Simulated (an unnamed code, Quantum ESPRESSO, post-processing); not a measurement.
# Sr(100), 5 layers against a metal electrode, part 4 of 6

How does the Fermi level of Sr(100), 5 layers move as charge is added against a counter-electrode?

Quantum ESPRESSO 7.5; plane-wave DFT, LDA, GBRV ultrasoft pseudopotentials; geometry by the unnamed code with PAW datasets.

So far. Step 5 (Self-consistent run): The electrode's potential over the Fermi level goes from 1.719 to 2.641 eV, the far face's from 2.665 to 2.658 eV. Step 6 (Self-consistent run: charge 0.0277 e): The electrode's potential over the Fermi level goes from 2.641 to 3.631 eV, the far face's from 2.658 to 2.655 eV.

### 7. SCF with pw.x: charge 0.0554 e

q4.in

```
&control
  prefix = 'q4'
  outdir = './out'
  pseudo_dir = './pseudo'
  calculation = 'scf'
  tprnfor = .true.
/
&system
  ibrav = 0
  nat = 5
  ntyp = 1
  ecutwfc = 40
  ecutrho = 200
  occupations = 'smearing'
  smearing = 'mv'
  degauss = 0.02
  assume_isolated = 'esm'
  esm_bc = 'bc3'
  tot_charge = 0.0554
/
&electrons
  conv_thr = 1e-08
  mixing_beta = 0.4
  electron_maxstep = 120
  mixing_mode = 'local-TF'
  startingpot = 'file'
/
ATOMIC_SPECIES
  Sr  87.6200  sr_lda_v1.uspp.F.UPF
CELL_PARAMETERS angstrom
  4.29920922960000 0.00000000000000 0.00000000000000
  0.00000000000000 4.29920922960000 0.00000000000000
  0.00000000000000 0.00000000000000 27.16000000000000
ATOMIC_POSITIONS crystal
  Sr  0.000000000000 0.000000000000 -0.165647098855
  Sr  0.500000000000 0.500000000000 -0.053717791055
  Sr  0.000000000000 0.000000000000 0.058211516745
  Sr  0.500000000000 0.500000000000 0.168108804200
  Sr  0.000000000000 0.000000000000 0.276103652610
K_POINTS automatic
  6 6 1 0 0 0
```

Launch:

```bash
> cp -r out/q3.save out/q4.save
> OMP_NUM_THREADS=1 mpirun -n 4 pw.x -nk 2 -in q4.in > q4.out
```

The log of the run:

```text
[banner, memory and clock lines left out]
Program PWSCF v.7.5 starts
[...]
Message from routine setup:
[...]
number of electrons       =        49.94
     number of Kohn-Sham states=           30
     kinetic-energy cutoff     =      40.0000  Ry
     charge density cutoff     =     200.0000  Ry
[...]
number of k points=    10  Marzari-Vanderbilt smearing, width (Ry)=  0.0200
[...]
Dense  grid:   161879 G-vectors     FFT dimensions: (  40,  40, 240)
[...]
The initial density is read from file :
[...]
negative rho (up, down):  3.204E-01 0.000E+00
     Starting wfcs are   65 randomized atomic wfcs
[...]
negative rho (up, down):  3.212E-01 0.000E+00
[...]
estimated scf accuracy    <       3.77527934 Ry
[...]
negative rho (up, down):  3.209E-01 0.000E+00
[...]
estimated scf accuracy    <       0.55294404 Ry
[...]
negative rho (up, down):  3.208E-01 0.000E+00
[...]
estimated scf accuracy    <       0.14777702 Ry
[...]
negative rho (up, down):  3.208E-01 0.000E+00
[...]
estimated scf accuracy    <       0.18153877 Ry
[...]
negative rho (up, down):  3.206E-01 0.000E+00
[...]
estimated scf accuracy    <       6.58389057 Ry
[...]
negative rho (up, down):  3.205E-01 0.000E+00
[...]
estimated scf accuracy    <       0.12342869 Ry
[...]
negative rho (up, down):  3.205E-01 0.000E+00
[...]
estimated scf accuracy    <       0.15469346 Ry
[...]
negative rho (up, down):  3.205E-01 0.000E+00
[...]
estimated scf accuracy    <       0.12857238 Ry
[...]
negative rho (up, down):  3.205E-01 0.000E+00
[...]
estimated scf accuracy    <       0.02982987 Ry
[...]
negative rho (up, down):  3.205E-01 0.000E+00
[...]
estimated scf accuracy    <       0.04869882 Ry
[...]
negative rho (up, down):  3.205E-01 0.000E+00
[...]
estimated scf accuracy    <       0.15510449 Ry
[...]
negative rho (up, down):  3.204E-01 0.000E+00
[...]
estimated scf accuracy    <       0.06480237 Ry
[...]
negative rho (up, down):  3.204E-01 0.000E+00
[...]
estimated scf accuracy    <       0.04710130 Ry
[...]
negative rho (up, down):  3.203E-01 0.000E+00
[...]
estimated scf accuracy    <       0.00194885 Ry
[...]
negative rho (up, down):  3.204E-01 0.000E+00
[...]
estimated scf accuracy    <       0.00335731 Ry
[...]
negative rho (up, down):  3.204E-01 0.000E+00
[...]
estimated scf accuracy    <       0.00290326 Ry
[...]
negative rho (up, down):  3.205E-01 0.000E+00
[...]
estimated scf accuracy    <       0.00182496 Ry
[...]
negative rho (up, down):  3.205E-01 0.000E+00
[...]
estimated scf accuracy    <       0.00054092 Ry
[...]
negative rho (up, down):  3.205E-01 0.000E+00
[...]
estimated scf accuracy    <       0.00096186 Ry
[...]
negative rho (up, down):  3.205E-01 0.000E+00
[...]
estimated scf accuracy    <       0.00051719 Ry
[...]
negative rho (up, down):  3.205E-01 0.000E+00
[...]
estimated scf accuracy    <       0.00012426 Ry
[...]
negative rho (up, down):  3.206E-01 0.000E+00
[...]
estimated scf accuracy    <       0.00016606 Ry
[...]
negative rho (up, down):  3.206E-01 0.000E+00
[...]
estimated scf accuracy    <       0.00015633 Ry
[...]
negative rho (up, down):  3.206E-01 0.000E+00
[...]
estimated scf accuracy    <       0.00000432 Ry
[...]
negative rho (up, down):  3.206E-01 0.000E+00
[...]
estimated scf accuracy    <       0.00001128 Ry
[...]
negative rho (up, down):  3.206E-01 0.000E+00
[...]
estimated scf accuracy    <       0.00001995 Ry
[...]
negative rho (up, down):  3.206E-01 0.000E+00
[...]
estimated scf accuracy    <       0.00001263 Ry
[...]
negative rho (up, down):  3.206E-01 0.000E+00
[...]
estimated scf accuracy    <       0.00002275 Ry
[...]
negative rho (up, down):  3.206E-01 0.000E+00
[...]
estimated scf accuracy    <       0.00001461 Ry
[...]
negative rho (up, down):  3.206E-01 0.000E+00
[...]
estimated scf accuracy    <       0.00001412 Ry
[...]
negative rho (up, down):  3.205E-01 0.000E+00
[...]
estimated scf accuracy    <       0.00000131 Ry
[...]
negative rho (up, down):  3.206E-01 0.000E+00
[...]
estimated scf accuracy    <       0.00000068 Ry
[...]
negative rho (up, down):  3.206E-01 0.000E+00
[...]
estimated scf accuracy    <       0.00000016 Ry
[...]
negative rho (up, down):  3.206E-01 0.000E+00
[...]
estimated scf accuracy    <       0.00000021 Ry
[...]
negative rho (up, down):  3.206E-01 0.000E+00
[...]
estimated scf accuracy    <       0.00000008 Ry
[...]
negative rho (up, down):  3.206E-01 0.000E+00
[...]
the Fermi energy is    -4.6734 ev
!    total energy              =    -350.94737429 Ry
     estimated scf accuracy    <          7.8E-09 Ry
     smearing contrib. (-TS)   =      -0.00556721 Ry
     internal energy E=F+TS    =    -350.94180708 Ry
[...]
one-electron contribution =  -17348.85809103 Ry
     hartree contribution      =    8661.05326691 Ry
     xc contribution           =     -90.12440632 Ry
     ewald contribution        =    8426.98742337 Ry
     convergence has been achieved in  36 iterations
     negative rho (up, down):  3.206E-01 0.000E+00
[...]
Total force =     0.010992     Total SCF correction =     0.000232
[...]
```

Numbers from this step:

* Fermi energy: -4.673 eV
* vacuum line at the lower end of the cell, over the Fermi level: 2.650 eV
* slope of the potential above: 0.5422 eV/Å
* vacuum line at the upper end of the cell, over the Fermi level: 4.673 eV

The electrode's potential over the Fermi level goes from 3.631 to 4.673 eV, the far face's from 2.655 to 2.650 eV.

### 8. SCF with pw.x: charge 0.1109 e

q5.in is the input of step 7 with these lines changed:

```diff
@@ -1,3 +1,3 @@
 &control
-  prefix = 'q4'
+  prefix = 'q5'
   outdir = './out'
@@ -18,3 +18,3 @@
   esm_bc = 'bc3'
-  tot_charge = 0.0554
+  tot_charge = 0.1109
 /
```

Launch:

```bash
> cp -r out/q4.save out/q5.save
> OMP_NUM_THREADS=1 mpirun -n 4 pw.x -nk 2 -in q5.in > q5.out
```

The log of the run:

```text
[banner, memory and clock lines left out]
Program PWSCF v.7.5 starts
[...]
Message from routine setup:
[...]
number of electrons       =        49.89
     number of Kohn-Sham states=           30
     kinetic-energy cutoff     =      40.0000  Ry
     charge density cutoff     =     200.0000  Ry
[...]
number of k points=    10  Marzari-Vanderbilt smearing, width (Ry)=  0.0200
[...]
Dense  grid:   161879 G-vectors     FFT dimensions: (  40,  40, 240)
[...]
The initial density is read from file :
[...]
negative rho (up, down):  3.202E-01 0.000E+00
     Starting wfcs are   65 randomized atomic wfcs
[...]
negative rho (up, down):  3.249E-01 0.000E+00
[...]
estimated scf accuracy    <      13.54936466 Ry
[...]
negative rho (up, down):  3.226E-01 0.000E+00
[...]
estimated scf accuracy    <       2.65348866 Ry
[...]
negative rho (up, down):  3.211E-01 0.000E+00
[...]
estimated scf accuracy    <       1.19465800 Ry
[...]
negative rho (up, down):  3.211E-01 0.000E+00
[...]
estimated scf accuracy    <       0.71178649 Ry
[...]
negative rho (up, down):  3.201E-01 0.000E+00
[...]
estimated scf accuracy    <      41.47795840 Ry
[...]
negative rho (up, down):  3.201E-01 0.000E+00
[...]
estimated scf accuracy    <       3.25706415 Ry
[...]
negative rho (up, down):  3.201E-01 0.000E+00
[...]
estimated scf accuracy    <       3.94964232 Ry
[...]
negative rho (up, down):  3.199E-01 0.000E+00
[...]
estimated scf accuracy    <       3.25730253 Ry
[...]
negative rho (up, down):  3.200E-01 0.000E+00
[...]
estimated scf accuracy    <       1.05786868 Ry
[...]
negative rho (up, down):  3.199E-01 0.000E+00
[...]
estimated scf accuracy    <       0.33673797 Ry
[...]
negative rho (up, down):  3.207E-01 0.000E+00
[...]
estimated scf accuracy    <       1.82264478 Ry
[...]
negative rho (up, down):  3.204E-01 0.000E+00
[...]
estimated scf accuracy    <       0.09229719 Ry
[...]
negative rho (up, down):  3.206E-01 0.000E+00
[...]
estimated scf accuracy    <       0.00000033 Ry
[...]
negative rho (up, down):  3.206E-01 0.000E+00
[...]
estimated scf accuracy    <       0.00000038 Ry
[...]
negative rho (up, down):  3.206E-01 0.000E+00
[...]
estimated scf accuracy    <       0.00000047 Ry
[...]
negative rho (up, down):  3.206E-01 0.000E+00
[...]
estimated scf accuracy    <       0.00000044 Ry
[...]
negative rho (up, down):  3.206E-01 0.000E+00
[...]
estimated scf accuracy    <       0.00000073 Ry
[...]
negative rho (up, down):  3.206E-01 0.000E+00
[...]
estimated scf accuracy    <       0.00000053 Ry
[...]
negative rho (up, down):  3.206E-01 0.000E+00
[...]
estimated scf accuracy    <       0.00000005 Ry
[...]
negative rho (up, down):  3.206E-01 0.000E+00
[...]
estimated scf accuracy    <       0.00000001 Ry
[...]
negative rho (up, down):  3.206E-01 0.000E+00
[...]
estimated scf accuracy    <       0.00000001 Ry
[...]
negative rho (up, down):  3.206E-01 0.000E+00
[...]
the Fermi energy is    -6.8853 ev
!    total energy              =    -350.92365560 Ry
     estimated scf accuracy    <          2.1E-09 Ry
     smearing contrib. (-TS)   =      -0.00522367 Ry
     internal energy E=F+TS    =    -350.91843193 Ry
[...]
one-electron contribution =  -17340.74108838 Ry
     hartree contribution      =    8652.94368219 Ry
     xc contribution           =     -90.10844911 Ry
     ewald contribution        =    8426.98742337 Ry
     convergence has been achieved in  61 iterations
     negative rho (up, down):  3.206E-01 0.000E+00
[...]
Total force =     0.010330     Total SCF correction =     0.000124
[...]
```

Numbers from this step:

| Property | Result |
| --- | --- |
| Fermi energy | -6.885 eV |
| vacuum line at the lower end of the cell, over the Fermi level | 2.649 eV |
| slope of the potential above | 1.085 eV/Å |
| vacuum line at the upper end of the cell, over the Fermi level | 6.885 eV |

The electrode's potential over the Fermi level goes from 4.673 to 6.885 eV, the far face's from 2.650 to 2.649 eV.

Gauss's law asks for a slope of 180.95 q/A = 1.086 eV/Å in the gap; the run gives 1.085.

Each curve counts from the Fermi level of its own run.

The potential energy (potential at -0.0554 e) oscillates, so the rows of the table below give means over windows of 3 Å about each position, cut where the curve ends. Its maxima inside the range that stand out by 2 % of the span (Å: eV): -2.9: 1.01, 0.1: 0.929, 3.1: 0.815, 6.0: 0.761, 10.3: 2.34. Its minima: -4.5: -12.5, -1.5: -12.1, 1.6: -12.1, 4.5: -12.0, 7.5: -12.4.

The runs together. The potential energy by z; means over each step:

```tsv
z (Å)	potential at -0.0554 e (eV)	potential at -0.0277 e (eV)	potential at 0 e (eV)	potential at 0.0277 e (eV)	potential at 0.0554 e (eV)	potential at 0.1109 e (eV)
-12.08	2.68	2.66	2.66	2.65	2.65	2.65
-9.08	2.65	2.64	2.64	2.64	2.63	2.63
-6.08	-0.659	-0.660	-0.662	-0.663	-0.667	-0.666
-3.08	-3.75	-3.75	-3.75	-3.75	-3.76	-3.75
-0.08	-3.72	-3.72	-3.72	-3.72	-3.72	-3.72
2.92	-3.97	-3.97	-3.97	-3.96	-3.96	-3.96
5.92	-4.23	-4.23	-4.23	-4.22	-4.22	-4.20
8.92	-1.42	-1.44	-1.44	-1.42	-1.39	-1.30
11.92	1.75	2.13	2.62	3.17	3.76	5.08
```

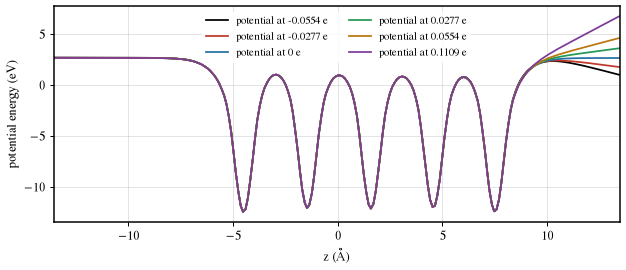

Potential energy, plotted against z.

### 9. Potential against charge, and the capacitance

Read from the output:

```
mean capacitance (straight-line fit) : 2.396 μF/cm²
effective gap ε₀/C                   : 3.696 Å
```

Table of electrode's potential less the Fermi level by charge of the slab:

```tsv
charge of the slab (1e13 e/cm²)	electrode's potential less the Fermi level (eV)
-3.00	0.919
-1.50	1.72
0.00	2.64
1.50	3.63
3.00	4.67
6.00	6.89
```

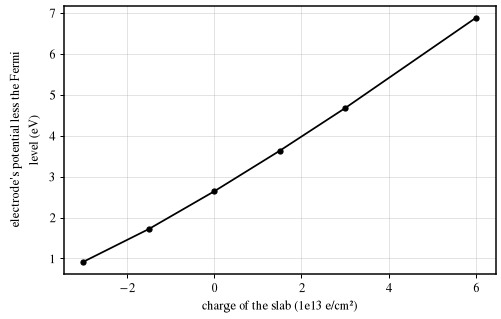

Electrode's potential less the Fermi level against charge of the slab.

Differential capacitance against charge of the slab:

```tsv
charge of the slab (1e13 e/cm²)	differential capacitance (μF/cm²)
-2.25	3.00
-0.75	2.60
0.75	2.42
2.25	2.30
4.50	2.18
```

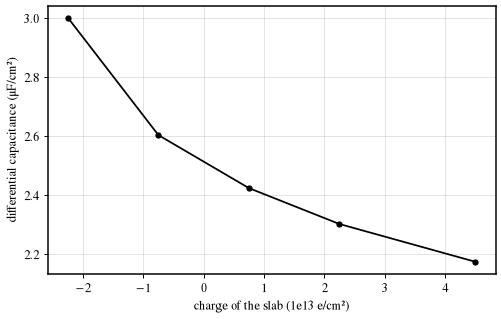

Differential capacitance against charge of the slab.

(Part 4 of 6 ends here.)

[Logs are printed without paths, hosts, clocks, repeated set-up lines and the standing remarks that a program may print on its own settings, such as how far it seeks lower states.]

[Hosts, paths, dates, database ids (printed as entryN), source tags and the programs' standing remarks are cut or masked in the printed files.]

[Maps of the electrostatic potential energy from the unnamed code leave out the sawtooth potential of an applied field or a dipole correction, so their vacuum need not be flat; planar profiles and work functions include it.]
